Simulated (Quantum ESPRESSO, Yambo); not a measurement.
# MoS2 (2H monolayer): a self-consistent loop beyond G0W0, cycle by cycle, part 2 of 2

Wanted: G0W0 and self-consistent gaps of MoS2 (2H monolayer).

Quantum ESPRESSO 7.5 and Yambo 5.3.0; PBE and many-body steps on it, plane waves. Known limits of the many-body steps: not at the basis limit; no spin-orbit coupling.

So far. Step 4 (G0W0): The gap on the mesh goes from 1.66 eV to 2.59 eV, a correction of +0.93 eV. Step 5 (evGW0, cycle 1): Against G0W0 in Yambo (6×6×1 mesh, 65 bands, screening to 95.2 eV, Godby-Needs plasmon pole), the gap moves by +0.145 eV.

## Step 6: evGW0, cycle 2

Level of this step: evGW0 on PBE, plane waves, norm-conserving pseudopotentials (Yambo).

The corrected levels of the last cycle go back in.

Input file gw4.in:

```
HF_and_locXC
gw0
dyson
ppa
em1d
rim_cut
rim_w
RandQpts= 3000000
RandGvec= 100 RL
CUTGeo= "slab z"
RandGvecW= 9 RL
EXXRLvcs= 72 Ry
VXCRLvcs= 288 Ry
Chimod= "HARTREE"
% BndsRnXp
 1 | 65 |
%
NGsBlkXp= 7 Ry
% LongDrXp
 1 | 1 | 0 |
%
% GbndRnge
 1 | 65 |
%
DysSolver= "n"
ExtendOut
PPAPntXp= 27.21138 eV
% QPkrange
 1 | 7 | 5 | 18 |
%
GfnQPdb= "E < ./gw3_fix/ndb.QP"
```

Command:

```sh
> OMP_NUM_THREADS=2 mpirun -n 4 yambo -F gw4.in -J gw4,gw1_W -C gw4 > gw4.log
```

The log of the run:

```text
 Yambo, version 5.3.0

 [02] CORE Variables Setup
 =========================

  [... cell, symmetries and grids as in the set-up ...]

  [02.05] Energies & Occupations
  ==============================

  [X] === General ===
  [X] Electronic Temperature                        :  0.000000  0.000000 [eV K]
  [X] Bosonic    Temperature                        :  0.000000  0.000000 [eV K]
  [X] Finite Temperature mode                       : no
  [X] El. density                                   :  0.18495E+24 [cm-3]
[...]
Sx RL components                                 :   9759

  QP @ state[ 1 ] K range                          :   1   7
  QP @ state[ 1 ] b range                          :   5  18
  GF energies kind                                 : Perdew, Burke & Ernzerhof(X)+Perdew, Burke & Ernzerhof(C)+ E < ./gw2/ndb.QP + @E Fit+ E < ./gw3_fix/
  GF WF`s kind                                     : Perdew, Burke & Ernzerhof(X)+Perdew, Burke & Ernzerhof(C)
  Xs energies kind                                 : Perdew, Burke & Ernzerhof(X)+Perdew, Burke & Ernzerhof(C)
  Xs WF`s kind                                     : Perdew, Burke & Ernzerhof(X)+Perdew, Burke & Ernzerhof(C)

 [16] Game Over & Game summary
```

Numbers from this step:

| Item | Value |
| --- | --- |
| quasiparticle gap on the mesh | 2.755 eV |
| gap of the density functional on the mesh | 1.657 eV |
| k of the valence top | 0.3333, 0.3333, 0 |
| k of the conduction bottom | 0.3333, 0.3333, 0 |
| least direct quasiparticle gap on the computed points | 2.755 eV |

Against the cycle before, the gap moves by +0.021 eV.

The program's own table gives 2.972 eV, which is too large where the input levels are shifted: this version takes Σc at the unshifted level E₀, yet steps from the shifted one. The value above is the Newton step from E₀, E₀ + Z(Σc + Σx − Vxc), rebuilt from the printed columns.

## Step 7: evGW0, cycle 3

gw5.in, as its differences from gw4.in of step 6:

```diff
@@ -30,2 +30,2 @@
 %
-GfnQPdb= "E < ./gw3_fix/ndb.QP"
+GfnQPdb= "E < ./gw4_fix/ndb.QP"
```

Command:

```sh
> OMP_NUM_THREADS=2 mpirun -n 4 yambo -F gw5.in -J gw5,gw1_W -C gw5 > gw5.log
```

The log of the run:

```text
 Yambo, version 5.3.0

 [02] CORE Variables Setup
 =========================

  [... cell, symmetries and grids as in the set-up ...]

  [02.05] Energies & Occupations
  ==============================

  [X] === General ===
  [X] Electronic Temperature                        :  0.000000  0.000000 [eV K]
  [X] Bosonic    Temperature                        :  0.000000  0.000000 [eV K]
  [X] Finite Temperature mode                       : no
  [X] El. density                                   :  0.18495E+24 [cm-3]
[...]
Sx RL components                                 :   9759

  QP @ state[ 1 ] K range                          :   1   7
  QP @ state[ 1 ] b range                          :   5  18
  GF energies kind                                 : Perdew, Burke & Ernzerhof(X)+Perdew, Burke & Ernzerhof(C)+ E < ./gw2/ndb.QP + @E Fit+ E < ./gw3_fix/
  GF WF`s kind                                     : Perdew, Burke & Ernzerhof(X)+Perdew, Burke & Ernzerhof(C)
  Xs energies kind                                 : Perdew, Burke & Ernzerhof(X)+Perdew, Burke & Ernzerhof(C)
  Xs WF`s kind                                     : Perdew, Burke & Ernzerhof(X)+Perdew, Burke & Ernzerhof(C)

 [16] Game Over & Game summary
```

This step gave:

```
quasiparticle gap on the mesh                         : 2.758 eV
gap of the density functional on the mesh             : 1.657 eV
k of the valence top                                  : 0.3333, 0.3333, 0
k of the conduction bottom                            : 0.3333, 0.3333, 0
least direct quasiparticle gap on the computed points : 2.758 eV
```

Against the cycle before, the gap moves by +0.003 eV.

The program's own table gives 2.978 eV, which is too large where the input levels are shifted: this version takes Σc at the unshifted level E₀, yet steps from the shifted one. The value above is the Newton step from E₀, E₀ + Z(Σc + Σx − Vxc), rebuilt from the printed columns.

## Step 8: evGW, cycle 1

This step: evGW on PBE, plane waves, norm-conserving pseudopotentials.

gw6.in, as its differences from gw5.in of step 7:

```diff
@@ -30,2 +30,3 @@
 %
-GfnQPdb= "E < ./gw4_fix/ndb.QP"
+GfnQPdb= "E < ./gw2/ndb.QP"
+XfnQPdb= "E < ./gw2/ndb.QP"
```

Command:

```sh
> OMP_NUM_THREADS=2 mpirun -n 4 yambo -F gw6.in -J gw6 -C gw6 > gw6.log
```

The log of the run:

```text
 Yambo, version 5.3.0

 [02] CORE Variables Setup
 =========================

  [... cell, symmetries and grids as in the set-up ...]

  [02.05] Energies & Occupations
  ==============================

  [X] === General ===
  [X] Electronic Temperature                        :  0.000000  0.000000 [eV K]
  [X] Bosonic    Temperature                        :  0.000000  0.000000 [eV K]
  [X] Finite Temperature mode                       : no
  [X] El. density                                   :  0.18495E+24 [cm-3]
[...]
Sx RL components                                 :   9759

  QP @ state[ 1 ] K range                          :   1   7
  QP @ state[ 1 ] b range                          :   5  18
  GF energies kind                                 : Perdew, Burke & Ernzerhof(X)+Perdew, Burke & Ernzerhof(C)+ E < ./gw2/ndb.QP + @E Fit
  GF WF`s kind                                     : Perdew, Burke & Ernzerhof(X)+Perdew, Burke & Ernzerhof(C)
  Xs energies kind                                 : Perdew, Burke & Ernzerhof(X)+Perdew, Burke & Ernzerhof(C)
  Xs WF`s kind                                     : Perdew, Burke & Ernzerhof(X)+Perdew, Burke & Ernzerhof(C)

 [18] Game Over & Game summary
```

This step gave:

| Quantity | Value |
| --- | --- |
| quasiparticle gap on the mesh | 2.854 eV |
| gap of the density functional on the mesh | 1.657 eV |
| k of the valence top | 0.3333, 0.3333, 0 |
| k of the conduction bottom | 0.3333, 0.3333, 0 |
| least direct quasiparticle gap on the computed points | 2.854 eV |

Against G0W0 in Yambo (6×6×1 mesh, 65 bands, screening to 95.2 eV, Godby-Needs plasmon pole), the gap moves by +0.266 eV.

The program's own table gives 3.046 eV, which is too large where the input levels are shifted: this version takes Σc at the unshifted level E₀, yet steps from the shifted one. The value above is the Newton step from E₀, E₀ + Z(Σc + Σx − Vxc), rebuilt from the printed columns.

## Step 9: evGW, cycle 2

gw7.in, as its differences from gw6.in of step 8:

```diff
@@ -30,3 +30,3 @@
 %
-GfnQPdb= "E < ./gw2/ndb.QP"
-XfnQPdb= "E < ./gw2/ndb.QP"
+GfnQPdb= "E < ./gw6_fix/ndb.QP"
+XfnQPdb= "E < ./gw6_fix/ndb.QP"
```

Command:

```sh
> OMP_NUM_THREADS=2 mpirun -n 4 yambo -F gw7.in -J gw7 -C gw7 > gw7.log
```

The log of the run:

```text
 Yambo, version 5.3.0

 [02] CORE Variables Setup
 =========================

  [... cell, symmetries and grids as in the set-up ...]

  [02.05] Energies & Occupations
  ==============================

  [X] === General ===
  [X] Electronic Temperature                        :  0.000000  0.000000 [eV K]
  [X] Bosonic    Temperature                        :  0.000000  0.000000 [eV K]
  [X] Finite Temperature mode                       : no
  [X] El. density                                   :  0.18495E+24 [cm-3]
[...]
Sx RL components                                 :   9759

  QP @ state[ 1 ] K range                          :   1   7
  QP @ state[ 1 ] b range                          :   5  18
  GF energies kind                                 : Perdew, Burke & Ernzerhof(X)+Perdew, Burke & Ernzerhof(C)+ E < ./gw2/ndb.QP + @E Fit+ E < ./gw6_fix/
  GF WF`s kind                                     : Perdew, Burke & Ernzerhof(X)+Perdew, Burke & Ernzerhof(C)
  Xs energies kind                                 : Perdew, Burke & Ernzerhof(X)+Perdew, Burke & Ernzerhof(C)
  Xs WF`s kind                                     : Perdew, Burke & Ernzerhof(X)+Perdew, Burke & Ernzerhof(C)

 [18] Game Over & Game summary
```

Numbers from this step:

| Item | Value |
| --- | --- |
| quasiparticle gap on the mesh | 2.925 eV |
| gap of the density functional on the mesh | 1.657 eV |
| k of the valence top | 0.3333, 0.3333, 0 |
| k of the conduction bottom | 0.3333, 0.3333, 0 |
| least direct quasiparticle gap on the computed points | 2.925 eV |

Against the cycle before, the gap moves by +0.070 eV.

The program's own table gives 3.158 eV, which is too large where the input levels are shifted: this version takes Σc at the unshifted level E₀, yet steps from the shifted one. The value above is the Newton step from E₀, E₀ + Z(Σc + Σx − Vxc), rebuilt from the printed columns.

## Step 10: evGW, cycle 3

gw8.in, as its differences from gw7.in of step 9:

```diff
@@ -30,3 +30,3 @@
 %
-GfnQPdb= "E < ./gw6_fix/ndb.QP"
-XfnQPdb= "E < ./gw6_fix/ndb.QP"
+GfnQPdb= "E < ./gw7_fix/ndb.QP"
+XfnQPdb= "E < ./gw7_fix/ndb.QP"
```

Command:

```sh
> OMP_NUM_THREADS=2 mpirun -n 4 yambo -F gw8.in -J gw8 -C gw8 > gw8.log
```

The log of the run:

```text
 Yambo, version 5.3.0

 [02] CORE Variables Setup
 =========================

  [... cell, symmetries and grids as in the set-up ...]

  [02.05] Energies & Occupations
  ==============================

  [X] === General ===
  [X] Electronic Temperature                        :  0.000000  0.000000 [eV K]
  [X] Bosonic    Temperature                        :  0.000000  0.000000 [eV K]
  [X] Finite Temperature mode                       : no
  [X] El. density                                   :  0.18495E+24 [cm-3]
[...]
Sx RL components                                 :   9759

  QP @ state[ 1 ] K range                          :   1   7
  QP @ state[ 1 ] b range                          :   5  18
  GF energies kind                                 : Perdew, Burke & Ernzerhof(X)+Perdew, Burke & Ernzerhof(C)+ E < ./gw2/ndb.QP + @E Fit+ E < ./gw6_fix/
  GF WF`s kind                                     : Perdew, Burke & Ernzerhof(X)+Perdew, Burke & Ernzerhof(C)
  Xs energies kind                                 : Perdew, Burke & Ernzerhof(X)+Perdew, Burke & Ernzerhof(C)
  Xs WF`s kind                                     : Perdew, Burke & Ernzerhof(X)+Perdew, Burke & Ernzerhof(C)

 [18] Game Over & Game summary
```

This step gave:

```
quasiparticle gap on the mesh                         : 2.944 eV
gap of the density functional on the mesh             : 1.657 eV
k of the valence top                                  : 0.3333, 0.3333, 0
k of the conduction bottom                            : 0.3333, 0.3333, 0
least direct quasiparticle gap on the computed points : 2.944 eV
```

Against the cycle before, the gap moves by +0.020 eV.

The program's own table gives 3.190 eV, which is too large where the input levels are shifted: this version takes Σc at the unshifted level E₀, yet steps from the shifted one. The value above is the Newton step from E₀, E₀ + Z(Σc + Σx − Vxc), rebuilt from the printed columns.

## Step 11: evGW, cycle 4

gw9.in, as its differences from gw8.in of step 10:

```diff
@@ -30,3 +30,3 @@
 %
-GfnQPdb= "E < ./gw7_fix/ndb.QP"
-XfnQPdb= "E < ./gw7_fix/ndb.QP"
+GfnQPdb= "E < ./gw8_fix/ndb.QP"
+XfnQPdb= "E < ./gw8_fix/ndb.QP"
```

Command:

```sh
> OMP_NUM_THREADS=2 mpirun -n 4 yambo -F gw9.in -J gw9 -C gw9 > gw9.log
```

The log of the run:

```text
 Yambo, version 5.3.0

 [02] CORE Variables Setup
 =========================

  [... cell, symmetries and grids as in the set-up ...]

  [02.05] Energies & Occupations
  ==============================

  [X] === General ===
  [X] Electronic Temperature                        :  0.000000  0.000000 [eV K]
  [X] Bosonic    Temperature                        :  0.000000  0.000000 [eV K]
  [X] Finite Temperature mode                       : no
  [X] El. density                                   :  0.18495E+24 [cm-3]
[...]
Sx RL components                                 :   9759

  QP @ state[ 1 ] K range                          :   1   7
  QP @ state[ 1 ] b range                          :   5  18
  GF energies kind                                 : Perdew, Burke & Ernzerhof(X)+Perdew, Burke & Ernzerhof(C)+ E < ./gw2/ndb.QP + @E Fit+ E < ./gw6_fix/
  GF WF`s kind                                     : Perdew, Burke & Ernzerhof(X)+Perdew, Burke & Ernzerhof(C)
  Xs energies kind                                 : Perdew, Burke & Ernzerhof(X)+Perdew, Burke & Ernzerhof(C)
  Xs WF`s kind                                     : Perdew, Burke & Ernzerhof(X)+Perdew, Burke & Ernzerhof(C)

 [18] Game Over & Game summary
```

This step gave:

| Quantity | Value |
| --- | --- |
| quasiparticle gap on the mesh | 2.950 eV |
| gap of the density functional on the mesh | 1.657 eV |
| k of the valence top | 0.3333, 0.3333, 0 |
| k of the conduction bottom | 0.3333, 0.3333, 0 |
| least direct quasiparticle gap on the computed points | 2.950 eV |

Against the cycle before, the gap moves by +0.006 eV.

The program's own table gives 3.200 eV, which is too large where the input levels are shifted: this version takes Σc at the unshifted level E₀, yet steps from the shifted one. The value above is the Newton step from E₀, E₀ + Z(Σc + Σx − Vxc), rebuilt from the printed columns.

## Step 12: Side by side

```csv
run,mesh,bands,screening cutoff (eV),DFT gap (eV),gap on the mesh (eV),direct (eV)
G0W0,6×6×1,65,95.2,1.657,2.589,2.589
"evGW0, cycle 1",6×6×1,65,95.2,1.657,2.734,2.734
"evGW0, cycle 2",6×6×1,65,95.2,1.657,2.755,2.755
"evGW0, cycle 3",6×6×1,65,95.2,1.657,2.758,2.758
"evGW, cycle 1",6×6×1,65,95.2,1.657,2.854,2.854
"evGW, cycle 2",6×6×1,65,95.2,1.657,2.925,2.925
"evGW, cycle 3",6×6×1,65,95.2,1.657,2.944,2.944
"evGW, cycle 4",6×6×1,65,95.2,1.657,2.950,2.950
```

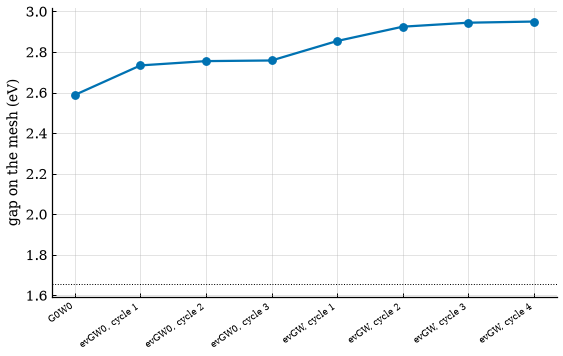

The gap through the cycles; the dotted line is the starting gap.

## Step 13: Summary of results

| Property | Result |
| --- | --- |
| G0W0 | 2.589 eV |
| evGW0, cycle 1 | 2.734 eV |
| evGW0, cycle 2 | 2.755 eV |
| evGW0, cycle 3 | 2.758 eV |
| evGW, cycle 1 | 2.854 eV |
| evGW, cycle 2 | 2.925 eV |
| evGW, cycle 3 | 2.944 eV |
| evGW, cycle 4 | 2.950 eV |
| known limits | not at the basis limit; no spin-orbit coupling |

What this shows: evGW0 ends at 2.76 eV, +0.17 eV from G0W0, after 3 cycles; the last moved the gap by 0.003 eV. evGW ends at 2.95 eV, +0.36 eV from G0W0, after 4 cycles; the last moved the gap by 0.006 eV. Against experiment, by evGW, cycle 4: the direct gap of 2.95 eV lies +1.08 eV from the measured 1.869 eV (exciton, 4.2 K, on SiO2/Si, 2018); the gap of 2.95 eV lies +0.65 eV from the measured 2.3 eV (electronic, 77 K, on graphene, 2017); the gap of 2.95 eV lies +0.20 eV from the measured 2.75 eV (electronic, 77 K, 2017); the gap of 2.95 eV lies +0.51 eV from the measured 2.44 eV (electronic, 300 K, on SiO2, 2019); the direct gap of 2.95 eV lies +1.12 eV from the measured 1.83 eV (exciton, on SiO2/Si, 2020). An exciton line or allowed optical edge lies below the quasiparticle gap by the binding energy; a forbidden edge can push the onset above it. The computed sheet is free-standing; a substrate or cover screens it further and lowers both gap and binding, while the exciton line moves little. These are gaps on the mesh, at modest bands and cutoff. The calculation has static nuclei and no excitons; a measured gap holds zero-point and thermal motion, which mostly lowers it. Bands and cutoff are finite, so the gap is not at the basis limit. The miss can reach some tenths of an eV and take either sign; the mesh is an error of its own. The many-body steps are scalar-relativistic: spin-orbit coupling is not in them.

[Paths, hosts, dates, memory and timing lines, banners, echoed tables and standing remarks are left out of the program output.]

[Logs are printed without paths, hosts, clocks, repeated set-up lines and the standing remarks that a program may print on its own settings, such as how far it seeks lower states.]

[Runs of the session that timed out or met a known fault of the program may be left out.]

[Hosts, paths, dates, database ids (printed as entryN), source tags and the programs' standing remarks are cut or masked in the printed files.]
